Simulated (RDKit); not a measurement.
## Geometry relaxation, with input and output: C₄H₇P

System: C₄H₇P.
Method: UFF (RDKit 2026.09.1).

The geometry comes from this level: GFN2-xTB.

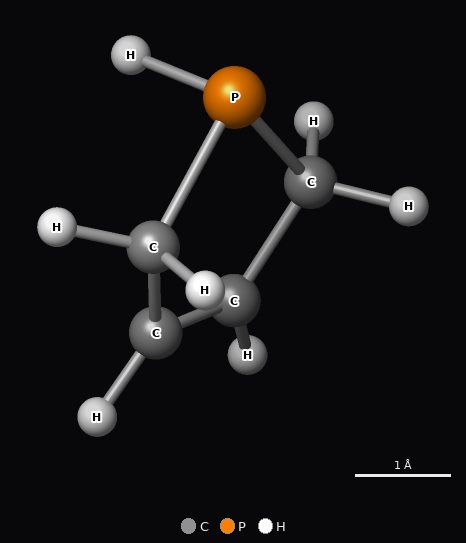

Figure 1. The input geometry (ball-and-stick view, seen at a tilt). Bond lengths as drawn: C–C 1.32 to 1.50 Å, C–H 1.08 to 1.10 Å, C–P 1.87 Å and H–P 1.41 Å.

**The input (ff.py)**
```python
# UFF minimise with RDKit
import json
import numpy as np
from rdkit import Chem
from rdkit.Chem import AllChem
from rdkit.Chem import rdDetermineBonds

mol = Chem.MolFromXYZFile("mol.xyz")
rdDetermineBonds.DetermineBonds(mol, charge=0)
print("perceived SMILES:", Chem.MolToSmiles(Chem.RemoveHs(mol)))
symbols = [a.GetSymbol() for a in mol.GetAtoms()]
start = mol.GetConformer().GetPositions().copy()

ff = AllChem.UFFGetMoleculeForceField(mol)
e0 = ff.CalcEnergy()
print(f"start   E = {e0:.5f} kcal/mol")
path, flag, n = [], 1, 0
while flag and n < 2000:
    flag = ff.Minimize(maxIts=50, forceTol=0.0001)
    n += 50
    path.append((n, ff.CalcEnergy(), mol.GetConformer().GetPositions().tolist()))
    print(f"{n:5d}   E = {path[-1][1]:.5f} kcal/mol")
print("converged" if flag == 0 else "iteration limit reached")
final = mol.GetConformer().GetPositions()
for a, p in zip(symbols, final):
    print(f"{a:<2} {p[0]:11.5f} {p[1]:11.5f} {p[2]:11.5f}")
print(f"energy gained {e0 - path[-1][1]:.4f} kcal/mol")
json.dump(dict(symbols=symbols, start=start.tolist(), start_energy=e0, energy=path[-1][1], final=final.tolist(), path=path, success=flag == 0), open("results.json", "w"))
```

**File mol.xyz**
```
12

C     -0.883340     0.784240     0.004660
C     -0.170910     0.468310     1.070960
C      0.785340    -0.675600     0.919390
P      0.943680    -0.972840    -0.918840
C     -0.646560    -0.040270    -1.224150
H     -1.628800     1.563700    -0.019140
H     -0.260580     0.957190     2.028350
H      0.384860    -1.573610     1.403720
H      1.763240    -0.476720     1.362840
H      1.753450     0.157260    -1.124900
H     -1.468010    -0.751550    -1.369450
H     -0.572350     0.559890    -2.133430
```

Hardware: 1 thread of Arm Neoverse V1, 24 GiB of memory available, shared host.

Launch command:
```bash
python ff.py
```

**What the program printed**
```
perceived SMILES: C1=CCPC1
start   E = 7.51625 kcal/mol
   50   E = 5.41266 kcal/mol
converged
C     -0.89593     0.76555     0.00305
C     -0.17971     0.44774     1.07517
C      0.79263    -0.66853     0.91703
P      0.89284    -1.04035    -0.90484
C     -0.63974    -0.03296    -1.22710
H     -1.66296     1.53253     0.03791
H     -0.33285     0.94233     2.02898
H      0.42241    -1.56238     1.46083
H      1.78984    -0.37390     1.30522
H      1.79709     0.06445    -1.18142
H     -1.49890    -0.70985    -1.41522
H     -0.48472     0.63536    -2.09959
energy gained 2.1036 kcal/mol
```

**Summary**

| quantity | value |
| --- | --- |
| outcome | converged |
| total energy | 0.008626 hartree |
| peak memory | 0.074 GiB |

Run time: the RDKit run behind this (12 atoms in its input) took 0.2 s (wall time) on one thread of Arm Neoverse V1. The machine was shared, so the time is rough.
